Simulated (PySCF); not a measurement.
## Property calculation, with input and output: TiCl₂O

System: TiCl₂O.
Method: HF/ccECP-cc-pVDZ, RHF, core potentials ccecp (PySCF 2.14.0).

The geometry comes from this level: GFN2-xTB.

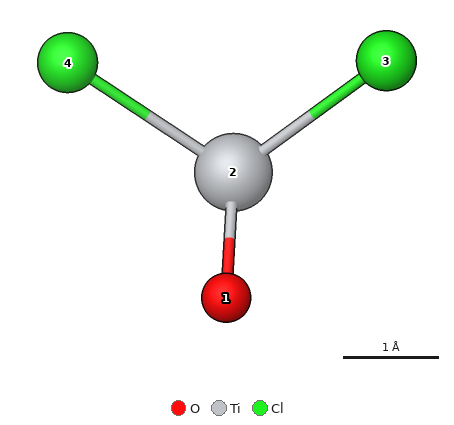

Fig. 1: The input geometry (ball-and-stick view, seen on its broad side; atoms are numbered from 1 in the order of the input). Sticks mark near contacts.

**The input (input.py)**
```python
from pyscf import gto, scf

mol = gto.M(
    atom='''
O        0.490740       1.100600       1.067260
Ti      -0.360310      -0.097950       0.464580
Cl       1.044480      -1.604200      -0.138470
Cl      -1.174910       0.601550      -1.393370
''',
    ecp='ccecp',
    spin=0,
    charge=0,
    max_memory=1860,
    verbose=4,
    basis='ccecp-cc-pvdz',
)

hf = scf.RHF(mol)
hf.conv_tol = 1e-10
hf.kernel()
if not hf.converged:
    hf = hf.newton().run(hf.mo_coeff, hf.mo_occ)

energy = hf.e_tot
print(f'total energy: {energy:.8f} hartree')
dip = hf.dip_moment()
pop, q = hf.mulliken_pop()
quad = hf.quad_moment()
```

Command:
```bash
OMP_NUM_THREADS=1 python input.py
```

**Log**
```
PySCF version 2.14.0

[INPUT] num. atoms = 4
[INPUT] num. electrons = 32
[INPUT] charge = 0
[INPUT] spin (= nelec alpha-beta = 2S) = 0
[INPUT] symmetry False subgroup None
[INPUT] Mole.unit = angstrom
[INPUT] Symbol           X                Y                Z      unit          X                Y                Z       unit  Magmom
[INPUT]  1 O      0.490740000000   1.100600000000   1.067260000000 AA    0.927364198369   2.079832572696   2.016829103703 Bohr   0.0
[INPUT]  2 Ti    -0.360310000000  -0.097950000000   0.464580000000 AA   -0.680887219942  -0.185098673901   0.877928962950 Bohr   0.0
[INPUT]  3 Cl     1.044480000000  -1.604200000000  -0.138470000000 AA    1.973781142586  -3.031498649027  -0.261670376469 Bohr   0.0
[INPUT]  4 Cl    -1.174910000000   0.601550000000  -1.393370000000 AA   -2.220258121013   1.136764750232  -2.633087690185 Bohr   0.0

nuclear repulsion = 87.8535631845581
number of shells = 27
number of NR pGTOs = 425
number of NR cGTOs = 77
basis = ccecp-cc-pvdz
ecp = ccecp

******** <class 'pyscf.scf.hf.RHF'> ********
method = RHF
initial guess = minao
damping factor = 0
level_shift factor = 0
DIIS = <class 'pyscf.scf.diis.CDIIS'>
diis_start_cycle = 1
diis_space = 8
diis_damp = 0
SCF conv_tol = 1e-10
SCF conv_tol_grad = None
SCF max_cycles = 50
direct_scf = True
direct_scf_tol = 1e-13
Set gradient conv threshold to 1e-05
Initial guess from minao.
init E= -102.516285535445
  HOMO = -0.460191317598495  LUMO = -0.0788055535637886  gap/eV = 10.37804
cycle= 1 E= -102.495682557647  delta_E= 0.0206  |g|= 1.32  |ddm|= 3.13
  HOMO = -0.367351712446685  LUMO = -0.259352413836  gap/eV = 2.93881
cycle= 2 E= -100.03125030964  delta_E= 2.46  |g|= 4.13  |ddm|= 3.85
  HOMO = -0.416937760820711  LUMO = -0.0650667639856559  gap/eV = 9.57490
cycle= 3 E= -102.940785022462  delta_E= -2.91  |g|= 0.271  |ddm|= 2.37
  HOMO = -0.45178945746816  LUMO = -0.0456922842520173  gap/eV = 11.05047
cycle= 4 E= -102.955712162765  delta_E= -0.0149  |g|= 0.055  |ddm|= 0.295
  HOMO = -0.448425256498604  LUMO = -0.0371852399040722  gap/eV = 11.19041
cycle= 5 E= -102.956726756982  delta_E= -0.00101  |g|= 0.0207  |ddm|= 0.0703
  HOMO = -0.44814699439221  LUMO = -0.0378623352747987  gap/eV = 11.16441
cycle= 6 E= -102.957013320377  delta_E= -0.000287  |g|= 0.00975  |ddm|= 0.0475
  HOMO = -0.449244970960004  LUMO = -0.03736748695145  gap/eV = 11.20776
cycle= 7 E= -102.957122559036  delta_E= -0.000109  |g|= 0.00557  |ddm|= 0.029
  HOMO = -0.449345359859092  LUMO = -0.0373679054140701  gap/eV = 11.21048
cycle= 8 E= -102.95718509736  delta_E= -6.25e-05  |g|= 0.00233  |ddm|= 0.0324
  HOMO = -0.449537783724869  LUMO = -0.0372142206708386  gap/eV = 11.21990
cycle= 9 E= -102.957195576334  delta_E= -1.05e-05  |g|= 0.000833  |ddm|= 0.015
  HOMO = -0.449512818583549  LUMO = -0.0371993394839039  gap/eV = 11.21962
cycle= 10 E= -102.957196540001  delta_E= -9.64e-07  |g|= 0.000302  |ddm|= 0.00431
  HOMO = -0.449494816535523  LUMO = -0.0371903901153861  gap/eV = 11.21937
cycle= 11 E= -102.957196687246  delta_E= -1.47e-07  |g|= 0.000122  |ddm|= 0.00149
  HOMO = -0.449490242055953  LUMO = -0.0371905265349954  gap/eV = 11.21925
cycle= 12 E= -102.957196710243  delta_E= -2.3e-08  |g|= 6.47e-05  |ddm|= 0.000492
  HOMO = -0.449488657306146  LUMO = -0.0371880111002243  gap/eV = 11.21927
cycle= 13 E= -102.957196718176  delta_E= -7.93e-09  |g|= 2.51e-05  |ddm|= 0.000354
  HOMO = -0.449488503978132  LUMO = -0.037188654245798  gap/eV = 11.21925
cycle= 14 E= -102.957196719225  delta_E= -1.05e-09  |g|= 1.07e-05  |ddm|= 0.000133
  HOMO = -0.449488410059568  LUMO = -0.0371876706135712  gap/eV = 11.21927
cycle= 15 E= -102.957196719352  delta_E= -1.26e-10  |g|= 4.8e-06  |ddm|= 4.33e-05
  HOMO = -0.449488477005429  LUMO = -0.0371877118078507  gap/eV = 11.21928
cycle= 16 E= -102.957196719377  delta_E= -2.52e-11  |g|= 2.17e-06  |ddm|= 1.67e-05
  HOMO = -0.44948844906174  LUMO = -0.0371877096954294  gap/eV = 11.21927
```

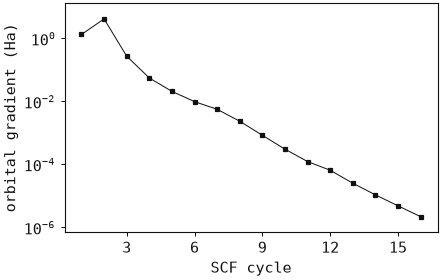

Fig. 2: Convergence of the self-consistent field: orbital gradient against the SCF cycle. The residual comes down, with one marked jump up, by a factor of about 3, at step 2.

```
Extra cycle  E= -102.957196719381  delta_E= -3.87e-12  |g|= 1.57e-06  |ddm|= 5.29e-06
converged SCF energy = -102.957196719381
total energy: -102.95719672 hartree
Dipole moment(X, Y, Z, Debye): -4.05284, -2.27403,  3.16350
 ** Mulliken pop  **
pop of  0 O 2s            1.91532
pop of  0 O 3s           -0.10289
pop of  0 O 2px           1.56789
pop of  0 O 2py           1.53290
pop of  0 O 2pz           1.49895
pop of  0 O 3px          -0.02360
pop of  0 O 3py          -0.06705
pop of  0 O 3pz          -0.00471
pop of  0 O 3dxy          0.00292
pop of  0 O 3dyz          0.00268
pop of  0 O 3dz^2         0.00148
pop of  0 O 3dxz          0.00153
pop of  0 O 3dx2-y2       0.00305
pop of  1 Ti 3s           1.99494
pop of  1 Ti 4s           0.22267
pop of  1 Ti 5s           0.11580
pop of  1 Ti 6s          -0.00558
pop of  1 Ti 3px          1.99767
pop of  1 Ti 3py          1.99837
pop of  1 Ti 3pz          1.99924
pop of  1 Ti 4px          0.19072
pop of  1 Ti 4py          0.20171
pop of  1 Ti 4pz          0.18765
pop of  1 Ti 5px          0.02574
pop of  1 Ti 5py          0.03280
pop of  1 Ti 5pz          0.01973
pop of  1 Ti 6px         -0.07057
pop of  1 Ti 6py         -0.07512
pop of  1 Ti 6pz         -0.07154
pop of  1 Ti 3dxy         0.53928
pop of  1 Ti 3dyz         0.42486
pop of  1 Ti 3dz^2        0.40128
pop of  1 Ti 3dxz         0.32672
pop of  1 Ti 3dx2-y2      0.38458
pop of  1 Ti 4dxy         0.02368
pop of  1 Ti 4dyz         0.02936
pop of  1 Ti 4dz^2        0.02185
pop of  1 Ti 4dxz         0.02146
pop of  1 Ti 4dx2-y2      0.02984
pop of  1 Ti 5dxy        -0.00284
pop of  1 Ti 5dyz        -0.01152
pop of  1 Ti 5dz^2       -0.01136
pop of  1 Ti 5dxz        -0.00832
pop of  1 Ti 5dx2-y2     -0.01877
pop of  1 Ti 4f-3         0.01701
pop of  1 Ti 4f-2         0.01912
pop of  1 Ti 4f-1         0.01537
pop of  1 Ti 4f+0         0.01037
pop of  1 Ti 4f+1         0.01066
pop of  1 Ti 4f+2         0.01080
pop of  1 Ti 4f+3         0.01508
pop of  2 Cl 3s           1.93924
pop of  2 Cl 4s          -0.01371
pop of  2 Cl 3px          1.80068
pop of  2 Cl 3py          1.75771
pop of  2 Cl 3pz          1.85778
pop of  2 Cl 4px         -0.00710
pop of  2 Cl 4py          0.00572
pop of  2 Cl 4pz         -0.02745
pop of  2 Cl 3dxy         0.00565
pop of  2 Cl 3dyz         0.00230
pop of  2 Cl 3dz^2        0.00223
pop of  2 Cl 3dxz         0.00295
pop of  2 Cl 3dx2-y2      0.00346
pop of  3 Cl 3s           1.93924
pop of  3 Cl 4s          -0.01371
pop of  3 Cl 3px          1.83158
pop of  3 Cl 3py          1.89225
pop of  3 Cl 3pz          1.69211
pop of  3 Cl 4px         -0.02146
pop of  3 Cl 4py         -0.02856
pop of  3 Cl 4pz          0.02133
pop of  3 Cl 3dxy         0.00117
pop of  3 Cl 3dyz         0.00416
pop of  3 Cl 3dz^2        0.00579
pop of  3 Cl 3dxz         0.00458
pop of  3 Cl 3dx2-y2      0.00088
 ** Mulliken atomic charges  **
charge of    0O =     -0.32847
charge of    1Ti =      0.98727
charge of    2Cl =     -0.32944
charge of    3Cl =     -0.32935
Traceless quadrupole moment (Debye*A):
```

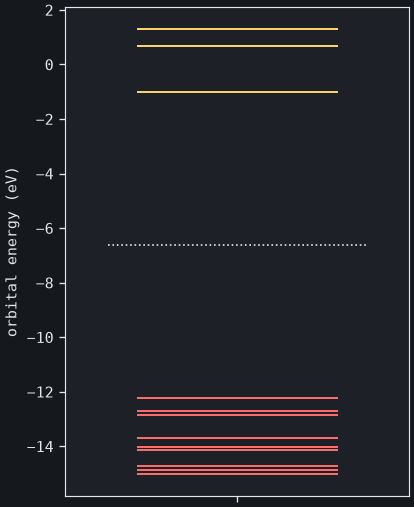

Fig. 3: Orbital energies near the frontier; the dotted line parts filled from empty levels, and levels within 0.02 eV of each other stand side by side. Highest filled −12.23 eV, lowest empty −1.01 eV, 11.22 eV apart.

**Results in brief**

| quantity | value |
| --- | --- |
| outcome | converged |
| total energy | −102.957197 hartree |
| basis functions | 77 |
| HOMO | −12.23 eV |
| LUMO | −1.01 eV |
| dipole moment | 5.62 D |
| hardware | 1 thread of Intel Xeon @ 2.50GHz (Skylake/Cascade Lake), 16 GiB of memory available, shared host |
| wall time | 41 s |
| peak memory | 0.14 GiB |
